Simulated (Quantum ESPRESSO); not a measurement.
# Band gap under strain: honeycomb MgO monolayer

Runs of a honeycomb MgO monolayer, by PBE in Quantum ESPRESSO; each point is a run of its own.

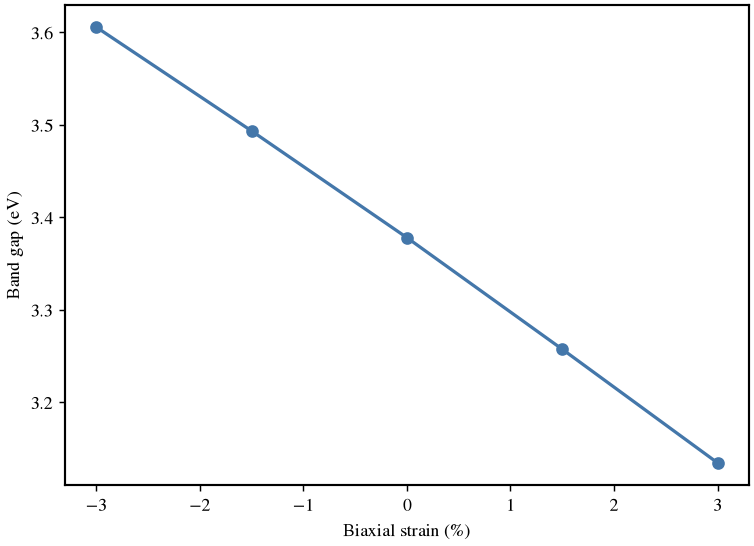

The gap is 3.38 eV in the starting cell, from which the strain counts, 3.61 eV at −3 % and 3.13 eV at +3 %. The gaps are taken between the mesh's k-points, so a finer mesh can make them a little smaller.

```
Biaxial strain (%)  Band gap (eV)
                −3           3.61
              −1.5           3.49
                 0           3.38
               1.5           3.26
                 3           3.13
```

Values given without a source come from calculations.

The run (Quantum ESPRESSO, whole script of 5 runs, PBE, MgO, k-mesh 12×12×1, cutoff 60 Ry) took 2.7 min on 2 MPI ranks of Arm Neoverse V2, shared host.

[This study's Quantum ESPRESSO runs used version 7.5.]
